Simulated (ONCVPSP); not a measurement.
# Pseudopotential generation for copper: ONCV, PBE

Task: generate the file, and judge it by its errors in other configurations, its logarithmic derivatives, its ghosts and its cutoff.

Method: ONCVPSP 4.0.1.1 (patched build), PBE, scalar-relativistic.

**1. Settings**

Typed settings, in words:

| Quantity | Value |
| --- | --- |
| element | copper (Cu, Z = 29) |
| type | optimised norm-conserving Vanderbilt (ONCV) |
| frozen core | [Ne] 3s2 |
| valence charge | 17 |
| reference configuration | 3p6 3d10 4s0.75 4p0.25 |
| partial waves | 4s: rc 2.15 bohr, ncon 5, nbas 10, qcut 2.4 1/bohr, 2 projectors, debl 3.7 Ha; 3p+4p: rc 1.55 bohr, ncon 4, nbas 7, qcut 7.6 1/bohr, 3 projectors, debl 3.4 Ha; 3d: rc 1.10 bohr, ncon 3, nbas 8, qcut 14.4 1/bohr, 2 projectors, debl 2.8 Ha |
| local potential | polynomial inside 1.00 bohr (lpopt 2, dvloc0 0 Ha) |
| core correction | not asked for |

An earlier all-electron run gives the scale for the radii.

All-electron outer shells of the reference configuration (PBE, scalar-relativistic, ld1.x):

| shell | level (eV) | outermost node (bohr) | outermost maximum (bohr) |
| --- | --- | --- | --- |
| 2p | -917.54 | – | 0.16 |
| 3s | -115.30 | 0.29 | 0.61 |
| 3p | -72.75 | 0.26 | 0.62 |
| 3d | -5.64 | – | 0.60 |
| 4s | -5.04 | 0.89 | 2.24 |
| 4p | -1.02 | 0.97 | 3.56 |

**2. Generation**

Contents of Cu.dat:

```
# ATOM AND REFERENCE CONFIGURATION
# atsym  z   nc   nv     iexc    psfile
  Cu 29.00    4    4        4      upf
#
#   n    l    f
    1    0    2.00
    2    0    2.00
    2    1    6.00
    3    0    2.00
    3    1    6.00
    3    2   10.00
    4    0    0.75
    4    1    0.25
#
# PSEUDOPOTENTIAL AND OPTIMIZATION
# lmax
    2
#
#   l,   rc,      ep,       ncon, nbas, qcut
    0    2.15    0.00    5   10    2.40
    1    1.55    0.00    4    7    7.60
    2    1.10    0.00    3    8   14.40
#
# LOCAL POTENTIAL
# lloc, lpopt,  rc(5),   dvloc0
    4    2    1.00    0.00
#
# VANDERBILT-KLEINMAN-BYLANDER PROJECTORs
# l, nproj, debl
    0    2    3.70
    1    3    3.40
    2    2    2.80
#
# MODEL CORE CHARGE
# icmod, fcfact, rcfact
    0    0.00    0.00
#
# LOG DERIVATIVE ANALYSIS
# epsh1, epsh2, depsh
   -4.00    5.00    0.02
#
# OUTPUT GRID
# rlmax, drl
    6.00    0.01
#
# TEST CONFIGURATIONS
# ncnf
    4
# nvcnf
#   n    l    f
    4
    3    1    6.00
    3    2   10.00
    4    0    1.00
    4    1    0.00
#
    4
    3    1    6.00
    3    2   10.00
    4    0    0.00
    4    1    0.00
#
    4
    3    1    6.00
    3    2    9.00
    4    0    0.00
    4    1    0.00
#
    4
    3    1    5.00
    3    2   10.00
    4    0    1.00
    4    1    0.00
#
```

The run is started by

```bash
$ oncvpsp.x < Cu.dat > Cu.out
```

The output, Cu.out (without the consistency checks and plot data):

```text
ONCVPSP  (Optimized Norm-Conservinng Vanderbilt PSeudopotential)
scalar-relativistic version 4.0.1.1, modified

#   n    l    f        energy (Ha)
    1    0    2.00    -3.2529656E+02
    2    0    2.00    -3.9065817E+01
    2    1    6.00    -3.3718988E+01
    3    0    2.00    -4.2373485E+00
    3    1    6.00    -2.6734696E+00
    3    2   10.00    -2.0720347E-01
    4    0    0.75    -1.8521822E-01
    4    1    0.25    -3.7557355E-02

Reference configufation results
  iterations    46
  all-electron total energy (Ha)   -1.65481287D+03

Begin loop to  construct optimized pseudo wave functions
and semi-local pseudopoentials for all angular momenta

   Wellstate for l =  0  n =  7
     eigenvalue =   3.5148
     asymptotic potential =   4.0148
     half-point radius =  4.2170

Calculating optimized projector #   1

 for l=   0

    Fraction of norm inside rc  0.296761
    Optimizing pswf for qcut=   2.41 a_B^-1,  ecut=   2.90 Ha
    Residual kinetic energy error=  7.89D-03 Ha

    Energy error per electron        Cutoff
         Ha          eV             Ha
         0.01000     0.27211        2.59
         0.00100     0.02721       17.92
         0.00010     0.00272       57.45
         0.00001     0.00027       66.27

Calculating optimized projector #   2

 for l=   0

    Fraction of norm inside rc  0.109660
    Optimizing pswf for qcut=   2.41 a_B^-1,  ecut=   2.90 Ha
    Residual kinetic energy error=  3.04D-01 Ha

    Energy error per electron        Cutoff
         Ha          eV             Ha
         0.01000     0.27211       12.24
         0.00100     0.02721       56.63
         0.00010     0.00272       76.33
         0.00001     0.00027       84.63

   Wellstate for l =  1  n =  6
     eigenvalue =   3.3624
     asymptotic potential =   3.8624
     half-point radius =  3.3938

Calculating optimized projector #   1

 for l=   1

    Fraction of norm inside rc  0.980341
    Optimizing pswf for qcut=   7.61 a_B^-1,  ecut=  28.96 Ha
    Residual kinetic energy error=  3.79D-04 Ha

    Energy error per electron        Cutoff
         Ha          eV             Ha
         0.01000     0.27211       22.65
         0.00100     0.02721       27.05
         0.00010     0.00272       53.34
         0.00001     0.00027       69.19

Calculating optimized projector #   2

 for l=   1

    Fraction of norm inside rc  0.016628
    Optimizing pswf for qcut=   7.61 a_B^-1,  ecut=  28.96 Ha
    Residual kinetic energy error=  4.08D-05 Ha

    Energy error per electron        Cutoff
         Ha          eV             Ha
         0.01000     0.27211       13.99
         0.00100     0.02721       21.32
         0.00010     0.00272       26.95
         0.00001     0.00027       42.45

Calculating optimized projector #   3

 for l=   1

    Fraction of norm inside rc  0.110165
    Optimizing pswf for qcut=   7.61 a_B^-1,  ecut=  28.96 Ha
    Residual kinetic energy error=  1.33D-03 Ha

    Energy error per electron        Cutoff
         Ha          eV             Ha
         0.01000     0.27211       23.52
         0.00100     0.02721       29.56
         0.00010     0.00272       46.28
         0.00001     0.00027       76.26

   Wellstate for l =  2  n =  5
     eigenvalue =   2.5928
     asymptotic potential =   3.0928
     half-point radius =  3.0838

Calculating optimized projector #   1

 for l=   2

    Fraction of norm inside rc  0.657879
    Optimizing pswf for qcut=  14.38 a_B^-1,  ecut= 103.46 Ha
    Residual kinetic energy error=  1.14D-05 Ha

    Energy error per electron        Cutoff
         Ha          eV             Ha
         0.01000     0.27211       65.84
         0.00100     0.02721       78.67
         0.00010     0.00272       88.19
         0.00001     0.00027      132.18

Calculating optimized projector #   2

 for l=   2

    Fraction of norm inside rc  0.060506
    Optimizing pswf for qcut=  14.38 a_B^-1,  ecut= 103.46 Ha
    Residual kinetic energy error=  1.54D-06 Ha

    Energy error per electron        Cutoff
         Ha          eV             Ha
         0.01000     0.27211       61.52
         0.00100     0.02721       76.50
         0.00010     0.00272       87.84
         0.00001     0.00027       96.65

Construct Vanderbilt / Kleinmman-Bylander projectors

B matrix Hermiticity error, ll=   0
   1   2    1.1693E-04

  Orthonormal projector coefficients  8.7504E+00  1.9400E+00

B matrix Hermiticity error, ll=   1
   1   2    1.2610E-04
   1   3    6.5571E-04
   2   3   -6.3542E-05

  Orthonormal projector coefficients -3.8554E+00 -2.8828E+00 -1.1683E+00

B matrix Hermiticity error, ll=   2
   1   2   -3.0928E-04

  Orthonormal projector coefficients -1.9166E+01 -4.9706E+00

Pseudoatom total energy -145.744669

Diagnostic tests using Vanderbilt-Kleinman-Bylander pseudopotentials
  1 or more projectors used as specified by nproj input data

   l    rcore       rmatch      e in        delta e   norm test  slope test

   0   2.1568015   2.2222867  -0.1852182  -0.0000006   1.0000090   0.9999543
   0   2.1568015   2.2222867   3.5147818   0.0000678   0.9984788   0.9984788

   1   1.5521055   1.5992308  -2.6734696  -0.0000024   1.0002143   1.0002006
   1   1.5521055   1.5992308  -0.0375574   0.0000010   1.0000291   1.0000296
   1   1.5521055   1.5992308   3.3624426   0.0000169   1.0002708   1.0002708

   2   1.1036626   1.1371722  -0.2072035  -0.0000342   1.0001180   1.0000760
   2   1.1036626   1.1371722   2.5927965   0.0000103   1.0003639   1.0003639

 Testing for bound ghosts
   n   l    E NL Schr. Eq   E Basis Diag.   E Cutoff

   1   0       -0.185219       -0.177041     95.77

   2   1       -2.673472       -2.673470    126.62
   3   1       -0.037556        0.122443    126.62

   3   2       -0.207238       -0.192146    282.67

 Testing for highly-localized positive-energy ghosts
       l    <radius>/rc     E Basis Diag.   E Cutoff

       0        0.222559        3.440273     95.77  WARNING - GHOST(+)

Test configuration 0

   n   l     f        eae           eps        diff
   1   0  2.0000 -325.29655618
   2   0  2.0000  -39.06581687
   2   1  6.0000  -33.71898781
   3   0  2.0000   -4.23734846
   3   1  6.0000   -2.67346961   -2.67347197   -2.36D-06
   3   2 10.0000   -0.20720347   -0.20723764   -3.42D-05
   4   0  0.7500   -0.18521822   -0.18521879   -5.64D-07
   4   1  0.2500   -0.03755736   -0.03755633    1.03D-06

    Total energies and differences
      AE_ref= -1.65481287D+03  AE_tst= -1.65481287D+03  dif=  0.00D+00
      PS_ref= -1.45744669D+02  PS_tst= -1.45744669D+02  dif= -9.04D-12
      PSP excitation error=  9.04D-12

Test configuration 1

   n   l     f        eae           eps        diff
   1   0  2.0000 -325.27451999
   2   0  2.0000  -39.04522397
   2   1  6.0000  -33.69828223
   3   0  2.0000   -4.21529237
   3   1  6.0000   -2.65123870   -2.65124089   -2.19D-06
   3   2 10.0000   -0.18516466   -0.18526142   -9.68D-05
   4   0  1.0000   -0.16941097   -0.16934833    6.26D-05

    Total energies and differences
      AE_ref= -1.65481287D+03  AE_tst= -1.65484922D+03  dif= -3.64D-02
      PS_ref= -1.45744669D+02  PS_tst= -1.45780995D+02  dif= -3.63D-02
      PSP excitation error= -2.47D-05

Test configuration 2

   n   l     f        eae           eps        diff
   1   0  2.0000 -325.59186900
   2   0  2.0000  -39.35290449
   2   1  6.0000  -34.00678728
   3   0  2.0000   -4.53200588
   3   1  6.0000   -2.96913099   -2.96931505   -1.84D-04
   3   2 10.0000   -0.50194273   -0.50178064    1.62D-04

    Total energies and differences
      AE_ref= -1.65481287D+03  AE_tst= -1.65454971D+03  dif=  2.63D-01
      PS_ref= -1.45744669D+02  PS_tst= -1.45481413D+02  dif=  2.63D-01
      PSP excitation error= -9.38D-05

Test configuration 3

psatom: WARNING lschvkbb convergence error n,l,iter=   3   1   3
ea(ii),et,emin,emax -3.755633E-02 -4.131196E-02 -4.131196E-02 -4.131196E-02
run_config: WARNING for fully non-local PS atom, stg. 1
 WARNING no output for configuration 4

Test configuration 4

   n   l     f        eae           eps        diff
   1   0  2.0000 -326.01809516
   2   0  2.0000  -39.66522492
   2   1  6.0000  -34.33140229
   3   0  2.0000   -4.79498349
   3   1  5.0000   -3.22613340   -3.21717646    8.96D-03
   3   2 10.0000   -0.72294243   -0.72131111    1.63D-03
   4   0  1.0000   -0.50316827   -0.50288799    2.80D-04

    Total energies and differences
      AE_ref= -1.65481287D+03  AE_tst= -1.65192630D+03  dif=  2.89D+00
      PS_ref= -1.45744669D+02  PS_tst= -1.42861148D+02  dif=  2.88D+00
      PSP excitation error=  3.05D-03
```

Run time: 6.5 s. Hardware: 1 thread of Neoverse-N1, shared host.

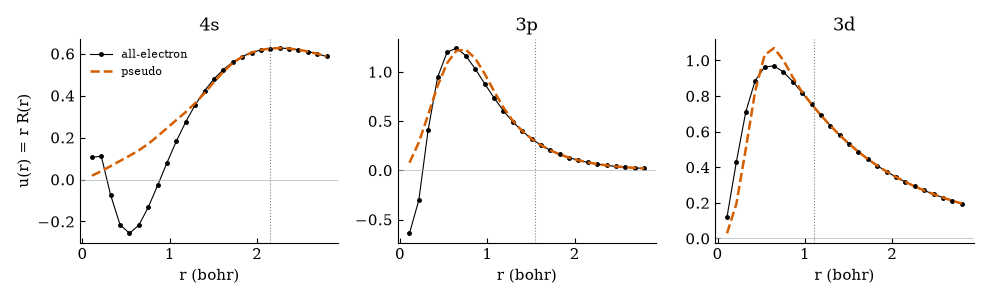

All-electron and pseudo partial waves (4s, 3p, 3d), with the matching radii dotted. The curves join 26 sampled radii, too few to resolve the innermost nodes.

**3. The configuration tests of the same run**

1 test gave no usable energy difference (3p6 3d9 4s0 4p0).

The tests as a table, with energies relative to 3p6 3d10 4s0.75 4p0.25.

| valence configuration | charge | ΔE all-electron (eV) | error AE − PS (meV) |
| --- | --- | --- | --- |
| 3p6 3d10 4s1 4p0 | 0 | -0.989 | -0.7 |
| 3p6 3d10 4s0 4p0 | +1 | 7.161 | -2.6 |
| 3p5 3d10 4s1 4p0 | +1 | 78.548 | +83 |

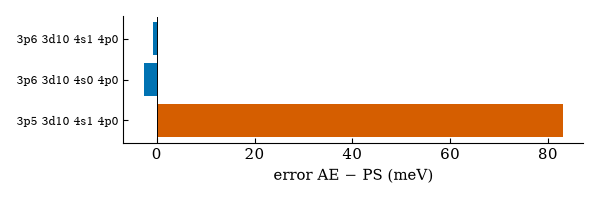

Error of the potential in each test configuration.

**4. Scattering by logarithmic derivatives**

Taken from the files of the generation run. The phase is arctan(r·R′/R) of the radial function R, unwrapped, with energies in Ha. A pole is an energy at which the radial function vanishes at the test radius. The pseudo phase is shifted by a multiple of π to meet the all-electron one at the reference energy. Levels narrower than the energy grid can be missing from the poles. The last column is the largest difference on the grid between −0.5 and +0.5 Ha.

| channel | radius (bohr) | reference (Ha) | poles AE | poles PS | window around the reference with phases within 0.05 rad (Ha) | largest difference near zero (rad) |
| --- | --- | --- | --- | --- | --- | --- |
| s | 2.18 | -0.19 | 1.34 | 1.32, 3.44 | below 3.4 | 0.001 |
| p | 1.57 | -0.04 | -2.50 | -2.50 | the whole range | 0.000 |
| d | 1.12 | -0.21 | 1.29 | 1.29 | the whole range | 0.000 |

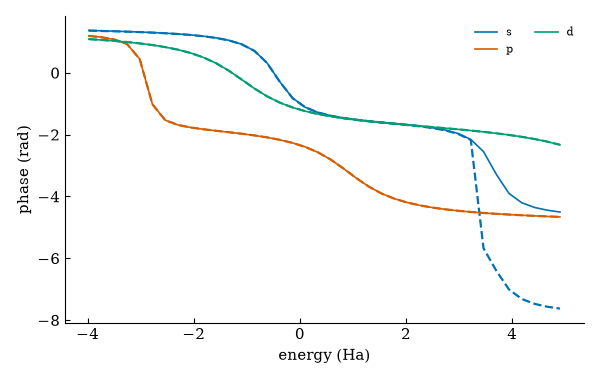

Phases by channel: all-electron solid, pseudo dashed.

**5. Plane-wave cutoff and ghosts**

Read off the output, the cutoffs (Ha) at which the residual kinetic energy of the hardest occupied pseudo-wave falls to 1 and 0.1 mHa per electron: 79 Ha and 88 Ha.

The program's own ghost test: no bound ghost flagged; GHOST(+) flagged for s at 93.6 eV.

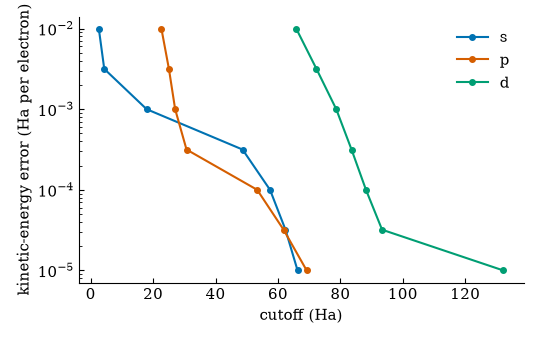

Convergence profile of the first projector's wave in each channel.

**6. What came out**

```
                                                quantity                                            value
  cutoffs for 1 and 0.1 mHa per electron, occupied waves                                  79 Ha and 88 Ha
                                            bound ghosts                                       none found
                                          GHOST(+) flags                                       s at 94 eV
                            largest test error (AE − PS)  +83 meV, for 3p5 3d10 4s1 4p0 (1 test unsolved)
largest phase difference near zero energy, channels read                                        0.001 rad
```

By total energies transferability is fair where solved: the largest error is 83 meV on 78.5 eV, for 3p5 3d10 4s1 4p0. That test lies far up in energy; among those under 40 eV, nearer to bonding, the largest error is 2.6 meV. Of the tests 1 gave no usable energy difference, which is a warning in itself. The potential is very hard: the looser tolerance needs 79 Ha. At the looser tolerance the 3d wave is the slowest; 3p needs 27 Ha. No bound ghost shows below the valence levels. Near zero energy the phases of the channels with partial waves agree within 0.001 rad. The program also flags highly localised states, GHOST(+) (s). These are tests on the free atom; a crystal test is still owed.
